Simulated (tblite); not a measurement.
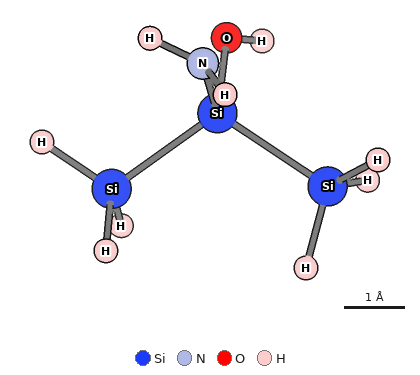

The starting structure (ball-and-stick view, seen at a tilt).

# Si3NH9O: geometry relaxation

The run: geometry relaxation of Si3NH9O, SMILES N[Si](O)([SiH3])[SiH3]. Method and program: GFN2-xTB geometry optimisation, gas phase (tblite 0.8.0).

### The input
```
{"job": {"kind": "relax", "xc": "GFN2-xTB", "basis": "xTB"}, "charge": 0, "multiplicity": 1}
Si    -1.023802    -0.293556     0.436890
Si    -0.197743     1.732352     0.153982
Si    -0.228673    -1.679271    -1.100630
N     -0.613330    -0.922442     2.111586
O     -2.793005    -0.229564     0.289679
H      0.073880     2.309705     1.422082
H      1.005262     1.631840    -0.595731
H     -1.103081     2.527448    -0.554177
H     -0.727424    -2.968691    -0.879899
H     -0.581013    -1.219130    -2.405601
H      1.201380    -1.697851    -0.999434
H      0.263425    -0.566726     2.485647
H     -0.788014    -1.880112     2.260641
H     -3.279087     0.460842    -0.178664
```

The first line tells a small driver script what to run in tblite; the rest is the geometry in Å.

Run on 1 CPU thread, shared host.

Launch command:
```bash
OMP_NUM_THREADS=1 python <driver script> task.json out
```

### Output
```
step      E/eV     max force
  0    -456.26553    3.877
  1    -456.64225    1.805
  2    -456.81148    0.719
  3    -456.84230    0.539
  4    -456.87850    0.624
  5    -456.92180    0.686
  6    -456.96721    0.567
  7    -457.00144    0.415
  8    -457.02796    0.356
  9    -457.04186    0.381
 10    -457.05442    0.396
 11    -457.06955    0.256
 12    -457.07748    0.237
 13    -457.08195    0.221
 14    -457.08794    0.314
 15    -457.09517    0.314
 16    -457.10092    0.195
 17    -457.10400    0.105
 18    -457.10544    0.095
 19    -457.10664    0.123
 20    -457.10847    0.150
 21    -457.11068    0.121
 22    -457.11306    0.130
 23    -457.11559    0.160
 24    -457.11859    0.201
 25    -457.12171    0.215
 26    -457.12472    0.197
 27    -457.12836    0.247
 28    -457.13351    0.263
 29    -457.13923    0.218
 30    -457.14219    0.168
 31    -457.14160    0.364
 32    -457.14403    0.076
 33    -457.14441    0.066
 34    -457.14585    0.107
 35    -457.14731    0.148
 36    -457.14912    0.171
 37    -457.15036    0.107
 38    -457.15108    0.089
 39    -457.15161    0.098
 40    -457.15237    0.106
 41    -457.15355    0.093
 42    -457.15423    0.073
 43    -457.15472    0.047
 44    -457.15510    0.046
 45    -457.15538    0.044
 46    -457.15564    0.043
 47    -457.15596    0.061
 48    -457.15645    0.070
 49    -457.15708    0.083
 50    -457.15770    0.075
 51    -457.15827    0.062
 52    -457.15892    0.075
 53    -457.15999    0.127
 54    -457.16205    0.177
 55    -457.16468    0.288
 56    -457.16796    0.248
 57    -457.17051    0.337
 58    -457.17142    0.272
 59    -457.17370    0.132
 60    -457.17492    0.225
 61    -457.17700    0.244
 62    -457.18193    0.294
 63    -457.18770    0.240
 64    -457.14774    1.830
 65    -457.19575    0.268
 66    -457.20097    0.223
 67    -457.20508    0.984
 68    -457.21320    0.166
 69    -457.21739    0.113
 70    -457.21682    0.760
 71    -457.22323    0.139
 72    -457.22576    0.135
 73    -457.23069    0.473
 74    -457.23605    0.120
 75    -457.23830    0.071
 76    -457.23955    0.182
 77    -457.24023    0.052
 78    -457.24061    0.045
 79    -457.24126    0.087
 80    -457.24166    0.067
 81    -457.24241    0.063
 82    -457.24308    0.085
 83    -457.24349    0.047
 84    -457.24370    0.045
 85    -457.24391    0.035
 86    -457.24427    0.048
 87    -457.24480    0.065
 88    -457.24521    0.051
 89    -457.24541    0.026
 90    -457.24555    0.030
 91    -457.24571    0.037
 92    -457.24591    0.046
 93    -457.24612    0.041
 94    -457.24629    0.028
 95    -457.24640    0.034
 96    -457.24651    0.035
 97    -457.24665    0.044
 98    -457.24678    0.039
 99    -457.24686    0.021
100    -457.24690    0.013
101    -457.24693    0.015
102    -457.24696    0.014
103    -457.24700    0.018
104    -457.24704    0.017
105    -457.24706    0.018
106    -457.24707    0.013
107    -457.24708    0.010
108    -457.24709    0.007
```

### Trajectory as extended XYZ (Å, eV, eV/Å), 15 of the 28 frames kept, from step=0 to step=108
```
14
Properties=species:S:1:pos:R:3:forces:R:3 step=0 energy=-456.26553
Si   -1.0238   -0.2936    0.4369   -2.8480  -0.9360   2.4580
Si   -0.1977    1.7324    0.1540    0.4450   0.1710   0.6300
Si   -0.2287   -1.6793   -1.1006    0.2270   0.0890  -0.3880
N    -0.6133   -0.9224    2.1116   -0.3320   2.1330  -1.9670
O    -2.7930   -0.2296    0.2897    1.8060  -0.0080   0.0950
H     0.0739    2.3097    1.4221    0.2990   0.6550   0.7360
H     1.0053    1.6318   -0.5957    0.8380   0.0800  -0.4940
H    -1.1031    2.5274   -0.5542   -0.9120   1.1050  -0.8180
H    -0.7274   -2.9687   -0.8799   -0.3910  -1.5210  -0.0040
H    -0.5810   -1.2191   -2.4056   -0.0970   0.1010  -0.8320
H     1.2014   -1.6979   -0.9994    0.7110  -0.1110  -0.0770
H     0.2634   -0.5667    2.4856   -0.4240  -0.5010  -0.0430
H    -0.7880   -1.8801    2.2606    0.1060  -0.8750   0.3420
H    -3.2791    0.4608   -0.1787    0.5730  -0.3810   0.3610
14
Properties=species:S:1:pos:R:3:forces:R:3 step=8 energy=-457.02796
Si   -1.0945   -0.3023    0.4601    0.0240  -0.1430   0.1070
Si   -0.1952    1.8198    0.2165   -0.0640  -0.1880   0.0410
Si   -0.2602   -1.7574   -1.1336    0.0310   0.0290  -0.0280
N    -0.7237   -0.8737    2.0649    0.2170  -0.0490   0.0770
O    -2.7462   -0.3173    0.3948    0.2840   0.2030  -0.0700
H     0.1493    2.4910    1.4783   -0.0210   0.0770  -0.1900
H     1.0314    1.6805   -0.5902   -0.0780   0.1040   0.1280
H    -1.1022    2.6634   -0.5834    0.0950   0.0880   0.1300
H    -0.7035   -3.1521   -0.9788    0.0850   0.0650  -0.1480
H    -0.5618   -1.2748   -2.4914   -0.0080  -0.1730   0.0240
H     1.2134   -1.7428   -1.0407   -0.1140  -0.1100  -0.0330
H     0.1630   -0.5733    2.4406   -0.0370   0.1070   0.0210
H    -0.8075   -1.8560    2.2935   -0.2510   0.1380  -0.1430
H    -3.1534    0.3998   -0.0841   -0.1640  -0.1480   0.0840
14
Properties=species:S:1:pos:R:3:forces:R:3 step=16 energy=-457.10092
Si   -1.0538   -0.3047    0.4458   -0.0610  -0.0830   0.0470
Si   -0.2035    1.8261    0.2390    0.1280   0.1340  -0.0270
Si   -0.2617   -1.7898   -1.1590    0.1200  -0.0620  -0.1410
N    -0.7070   -0.8466    2.0587    0.0780  -0.0180   0.0200
O    -2.6996   -0.3162    0.4236    0.0400   0.0010  -0.0450
H     0.1566    2.5858    1.4382   -0.0220  -0.0320   0.0620
H     1.0351    1.7344   -0.5456    0.0060   0.0170   0.0030
H    -1.0732    2.7329   -0.5216   -0.0610   0.0050  -0.0230
H    -0.6710   -3.2040   -1.0791   -0.0010   0.1100   0.0180
H    -0.5757   -1.3647   -2.5383    0.0240  -0.0480   0.1260
H     1.2158   -1.8143   -1.0695   -0.1560  -0.0200  -0.0390
H     0.1584   -0.5708    2.4943   -0.0250  -0.0150  -0.0430
H    -0.9043   -1.8063    2.2983   -0.0770   0.0750   0.0170
H    -3.2073    0.3431   -0.0384    0.0080  -0.0640   0.0230
14
Properties=species:S:1:pos:R:3:forces:R:3 step=24 energy=-457.11859
Si   -1.0194   -0.2905    0.4317   -0.0660  -0.0150   0.0510
Si   -0.1804    1.8608    0.2380    0.0120  -0.0160   0.0080
Si   -0.2594   -1.7920   -1.1672    0.1170  -0.0800  -0.1420
N    -0.6856   -0.8322    2.0438   -0.0040   0.0520   0.0450
O    -2.6639   -0.3525    0.4083    0.0150   0.0010  -0.0200
H     0.1412    2.5837    1.4779   -0.0160  -0.0450  -0.0850
H     1.0685    1.7827   -0.5433   -0.1090   0.0700   0.0750
H    -1.0956    2.7442   -0.5099    0.0760  -0.0260   0.0360
H    -0.6884   -3.1947   -1.0827   -0.0420   0.0120   0.0560
H    -0.5802   -1.3980   -2.5480   -0.0100   0.0270   0.0290
H     1.2118   -1.8590   -1.1150   -0.0390   0.0070  -0.0050
H     0.1827   -0.5927    2.4918   -0.0120  -0.0860  -0.0350
H    -1.0014   -1.7428    2.3417    0.0240   0.1170  -0.0140
H    -3.2209    0.2877   -0.0206    0.0550  -0.0180   0.0030
14
Properties=species:S:1:pos:R:3:forces:R:3 step=32 energy=-457.14403
Si   -0.9672   -0.3022    0.4047   -0.0140   0.0230   0.0190
Si   -0.1762    1.8691    0.2508   -0.0150   0.0280  -0.0070
Si   -0.2343   -1.8144   -1.2070   -0.0100   0.0180   0.0380
N    -0.6756   -0.7557    2.0529   -0.0100   0.0210  -0.0050
O    -2.6064   -0.4366    0.3719    0.0230  -0.0200  -0.0160
H     0.1091    2.5511    1.5179   -0.0250  -0.0020  -0.0210
H     1.0800    1.9142   -0.5101   -0.0190  -0.0400   0.0180
H    -1.0940    2.7535   -0.4842   -0.0170   0.0150   0.0200
H    -0.7555   -3.1760   -1.0335    0.0300  -0.0240  -0.0330
H    -0.5983   -1.4136   -2.5743    0.0000  -0.0130   0.0220
H     1.2307   -1.9291   -1.1999   -0.0040  -0.0250  -0.0030
H     0.2452   -0.6916    2.4497    0.0590  -0.0370  -0.0310
H    -1.1513   -1.5675    2.4115   -0.0120  -0.0050   0.0210
H    -3.1974    0.2035   -0.0040    0.0140   0.0620  -0.0210
14
Properties=species:S:1:pos:R:3:forces:R:3 step=40 energy=-457.15237
Si   -0.9643   -0.3014    0.4114    0.0310  -0.0350  -0.0480
Si   -0.1973    1.8771    0.2509    0.0040   0.0430   0.0130
Si   -0.2274   -1.8239   -1.1966   -0.0360   0.0240   0.0450
N    -0.6640   -0.7326    2.0682   -0.0420  -0.0140  -0.0960
O    -2.6022   -0.4435    0.3385    0.0510  -0.0030   0.0180
H     0.0826    2.5531    1.5217   -0.0150   0.0020  -0.0080
H     1.0685    1.9046   -0.4953   -0.0360  -0.0030  -0.0040
H    -1.1140    2.7762   -0.4712    0.0160  -0.0300   0.0050
H    -0.7443   -3.1887   -1.0442    0.0010  -0.0360   0.0060
H    -0.6051   -1.4180   -2.5569    0.0010   0.0130  -0.0090
H     1.2342   -1.9580   -1.2109    0.0330   0.0060   0.0160
H     0.2844   -0.7554    2.4018    0.0330  -0.0220   0.0160
H    -1.1745   -1.5185    2.4386   -0.0050   0.0000   0.0370
H    -3.1680    0.2340   -0.0097   -0.0370   0.0550   0.0080
14
Properties=species:S:1:pos:R:3:forces:R:3 step=48 energy=-457.15645
Si   -0.9575   -0.3062    0.3967    0.0090  -0.0300   0.0340
Si   -0.2086    1.8784    0.2580    0.0230   0.0570  -0.0240
Si   -0.2242   -1.8392   -1.1931   -0.0190   0.0280   0.0200
N    -0.6490   -0.7405    2.0501   -0.0400  -0.0450   0.0360
O    -2.5959   -0.4314    0.3185    0.0030   0.0060  -0.0080
H     0.0612    2.5615    1.5279   -0.0090  -0.0160  -0.0190
H     1.0506    1.9094   -0.4961    0.0080   0.0130   0.0040
H    -1.1234    2.7743   -0.4700   -0.0090  -0.0220   0.0070
H    -0.7337   -3.2072   -1.0424   -0.0020  -0.0210  -0.0030
H    -0.6027   -1.4155   -2.5465    0.0040  -0.0160  -0.0410
H     1.2385   -1.9643   -1.2018    0.0320  -0.0010   0.0080
H     0.3014   -0.8037    2.3741    0.0170  -0.0020  -0.0090
H    -1.1938   -1.4837    2.4603    0.0020   0.0290  -0.0370
H    -3.1541    0.2729    0.0107   -0.0170   0.0200   0.0330
14
Properties=species:S:1:pos:R:3:forces:R:3 step=56 energy=-457.16796
Si   -0.9407   -0.3060    0.3824   -0.0450   0.0620   0.0180
Si   -0.1929    1.8850    0.2244   -0.0260  -0.0380   0.0250
Si   -0.2282   -1.8480   -1.1975    0.0220  -0.0670  -0.0610
N    -0.6545   -0.7782    2.0317    0.2090   0.1320  -0.0110
O    -2.5783   -0.3650    0.2699   -0.0770  -0.0530  -0.1240
H     0.0198    2.5651    1.5053    0.0130   0.0250   0.0010
H     1.0709    1.9989   -0.5151   -0.0560  -0.0180   0.0110
H    -1.1816    2.7127   -0.4896    0.0530   0.0200  -0.0100
H    -0.6886   -3.2347   -1.0493   -0.0380   0.0040   0.0310
H    -0.5458   -1.4882   -2.5863   -0.0130   0.0290   0.0390
H     1.2369   -1.9437   -1.1406    0.0620   0.0010  -0.0110
H     0.2936   -0.9139    2.3483   -0.0950   0.0130  -0.0230
H    -1.2515   -1.4727    2.4442   -0.0830  -0.1010   0.0250
H    -3.1504    0.3935    0.2186    0.0730  -0.0090   0.0890
14
Properties=species:S:1:pos:R:3:forces:R:3 step=60 energy=-457.17492
Si   -0.9390   -0.3103    0.3755   -0.0180  -0.0190  -0.0160
Si   -0.2012    1.8812    0.2218    0.0020   0.0330   0.0120
Si   -0.2226   -1.8613   -1.2020    0.0230   0.0150   0.0250
N    -0.6519   -0.7702    2.0315    0.0340  -0.0340   0.0070
O    -2.5765   -0.3542    0.2393   -0.1200   0.1270  -0.1090
H     0.0038    2.5645    1.5025    0.0000   0.0200   0.0070
H     1.0608    2.0248   -0.5134   -0.0340  -0.0430   0.0000
H    -1.1928    2.7026   -0.4963    0.0400   0.0180   0.0010
H    -0.6852   -3.2453   -1.0388   -0.0230   0.0040   0.0100
H    -0.5343   -1.4958   -2.5895   -0.0130   0.0090   0.0310
H     1.2452   -1.9422   -1.1299    0.0170  -0.0170  -0.0200
H     0.2937   -0.9672    2.3176   -0.0140   0.0420   0.0150
H    -1.2685   -1.4505    2.4503   -0.0030   0.0230  -0.0470
H    -3.1225    0.4289    0.2779    0.1090  -0.1780   0.0840
14
Properties=species:S:1:pos:R:3:forces:R:3 step=68 energy=-457.21320
Si   -0.9076   -0.2954    0.3476    0.0140  -0.0040  -0.0140
Si   -0.1879    1.9069    0.2283    0.0170   0.0030  -0.0180
Si   -0.2009   -1.8627   -1.2111   -0.0210  -0.0170  -0.0320
N    -0.6833   -0.7540    2.0154   -0.0220   0.0730  -0.0280
O    -2.5314   -0.3514    0.1057    0.0960  -0.0780  -0.1100
H     0.0113    2.5859    1.5139   -0.0090   0.0040   0.0010
H     1.0725    2.0613   -0.5060    0.0120  -0.0440   0.0070
H    -1.1676    2.7271   -0.5003   -0.0010   0.0370   0.0140
H    -0.7300   -3.2196   -1.0275    0.0410  -0.0450   0.0640
H    -0.5348   -1.5439   -2.6009   -0.0060   0.0860  -0.0290
H     1.2670   -1.9796   -1.1761   -0.0280  -0.0300   0.0220
H     0.2435   -0.9425    2.3559    0.0510   0.0390   0.0130
H    -1.3229   -1.4191    2.4180   -0.0430  -0.0730  -0.0050
H    -3.1191    0.2919    0.4833   -0.1020   0.0500   0.1160
14
Properties=species:S:1:pos:R:3:forces:R:3 step=76 energy=-457.23955
Si   -0.9141   -0.2742    0.3431   -0.0270   0.0060  -0.0270
Si   -0.1677    1.9182    0.2325    0.0150  -0.0340  -0.0190
Si   -0.2084   -1.8400   -1.2214   -0.0090   0.0040  -0.0020
N    -0.7607   -0.7354    2.0197   -0.0340  -0.1230   0.0460
O    -2.5246   -0.3619    0.0365   -0.0850   0.0480   0.0570
H     0.0867    2.6117    1.5018   -0.0150  -0.0220  -0.0070
H     1.0975    1.9548   -0.5099    0.0360   0.0240   0.0030
H    -1.0921    2.7878   -0.5093    0.0050  -0.0010   0.0280
H    -0.7510   -3.1894   -1.0008    0.0450   0.0010  -0.0050
H    -0.5543   -1.4960   -2.6044    0.0020   0.0150   0.0200
H     1.2563   -1.9823   -1.1961   -0.0100  -0.0250   0.0100
H     0.1457   -0.7075    2.4605   -0.0620   0.0040  -0.0490
H    -1.2432   -1.5773    2.3128    0.0970   0.1520  -0.0250
H    -3.1613    0.0965    0.5812    0.0410  -0.0480  -0.0310
14
Properties=species:S:1:pos:R:3:forces:R:3 step=84 energy=-457.24370
Si   -0.9256   -0.2763    0.3301   -0.0040   0.0050  -0.0040
Si   -0.1577    1.9088    0.2245   -0.0120   0.0070   0.0030
Si   -0.2078   -1.8436   -1.2225   -0.0020  -0.0160   0.0010
N    -0.7624   -0.7258    2.0078   -0.0110  -0.0060   0.0120
O    -2.5387   -0.3619    0.0370   -0.0270   0.0270   0.0230
H     0.0751    2.5930    1.5020    0.0160  -0.0270   0.0250
H     1.1160    1.9700   -0.5038   -0.0040   0.0010   0.0070
H    -1.0870    2.7914   -0.4930    0.0020   0.0040  -0.0280
H    -0.7307   -3.1984   -0.9975   -0.0070  -0.0110  -0.0240
H    -0.5567   -1.4814   -2.5995    0.0090  -0.0190   0.0040
H     1.2545   -2.0021   -1.1939    0.0070   0.0210   0.0040
H     0.1482   -0.7003    2.4359    0.0050   0.0120  -0.0100
H    -1.2486   -1.5529    2.3226    0.0150   0.0210  -0.0040
H    -3.1697    0.0844    0.5965    0.0140  -0.0210  -0.0090
14
Properties=species:S:1:pos:R:3:forces:R:3 step=92 energy=-457.24591
Si   -0.9439   -0.2751    0.3209   -0.0010   0.0110   0.0020
Si   -0.1567    1.9041    0.2207    0.0000   0.0020  -0.0080
Si   -0.2097   -1.8484   -1.2187   -0.0250  -0.0150  -0.0090
N    -0.7706   -0.7179    1.9993   -0.0450  -0.0020  -0.0080
O    -2.5603   -0.3478    0.0404    0.0000  -0.0060   0.0090
H     0.0858    2.5640    1.5099   -0.0090  -0.0080   0.0050
H     1.1230    1.9637   -0.4976   -0.0040  -0.0130   0.0020
H    -1.0700    2.7981   -0.5039    0.0070   0.0080   0.0050
H    -0.7194   -3.2129   -1.0169   -0.0020   0.0100   0.0010
H    -0.5483   -1.4862   -2.5969    0.0050  -0.0060  -0.0230
H     1.2540   -1.9873   -1.1778    0.0090   0.0140   0.0110
H     0.1378   -0.6584    2.4268    0.0340  -0.0020   0.0110
H    -1.2274   -1.5616    2.3131    0.0120   0.0140   0.0110
H    -3.1856    0.0703    0.6271    0.0170  -0.0080  -0.0090
14
Properties=species:S:1:pos:R:3:forces:R:3 step=100 energy=-457.24690
Si   -0.9474   -0.2767    0.3141   -0.0020   0.0060   0.0000
Si   -0.1579    1.9028    0.2200   -0.0030  -0.0090  -0.0020
Si   -0.2171   -1.8519   -1.2264    0.0030   0.0000   0.0010
N    -0.7676   -0.7043    1.9964    0.0010  -0.0080   0.0010
O    -2.5642   -0.3563    0.0399   -0.0040  -0.0040   0.0090
H     0.0772    2.5423    1.5211   -0.0010   0.0030  -0.0040
H     1.1260    1.9593   -0.4905    0.0000  -0.0070   0.0050
H    -1.0584    2.8132   -0.5001    0.0020   0.0000   0.0050
H    -0.7194   -3.2189   -1.0242   -0.0040   0.0120  -0.0010
H    -0.5417   -1.4967   -2.6108    0.0000  -0.0050   0.0000
H     1.2478   -1.9775   -1.1689    0.0080   0.0000   0.0000
H     0.1467   -0.6498    2.4145   -0.0040   0.0010  -0.0050
H    -1.2296   -1.5383    2.3282    0.0070   0.0100  -0.0050
H    -3.1855    0.0576    0.6334   -0.0040   0.0010  -0.0030
14
Properties=species:S:1:pos:R:3:forces:R:3 step=108 energy=-457.24709
Si   -0.9528   -0.2764    0.3132   -0.0030   0.0040   0.0030
Si   -0.1580    1.9000    0.2198   -0.0040  -0.0030   0.0000
Si   -0.2167   -1.8483   -1.2273   -0.0010  -0.0030   0.0000
N    -0.7686   -0.7036    1.9950    0.0000   0.0000  -0.0010
O    -2.5697   -0.3608    0.0418    0.0050  -0.0020   0.0010
H     0.0793    2.5402    1.5198    0.0030   0.0020   0.0040
H     1.1275    1.9469   -0.4883    0.0020  -0.0030   0.0020
H    -1.0520    2.8169   -0.4989   -0.0020   0.0020  -0.0050
H    -0.7219   -3.2138   -1.0246    0.0020   0.0030   0.0010
H    -0.5400   -1.4978   -2.6132    0.0040   0.0000   0.0010
H     1.2487   -1.9716   -1.1653   -0.0020  -0.0020  -0.0030
H     0.1438   -0.6366    2.4148    0.0050   0.0010  -0.0050
H    -1.2193   -1.5438    2.3255   -0.0030  -0.0020   0.0000
H    -3.1915    0.0536    0.6341   -0.0050   0.0020   0.0010
```

### Key numbers

| quantity | value |
| --- | --- |
| outcome | converged |
| total energy | −457.2471 eV |
| wall time | 2.1 s |
| peak memory | 0.18 GiB |

Hardware used: one thread of Arm Neoverse V1. The machine was shared with other jobs.
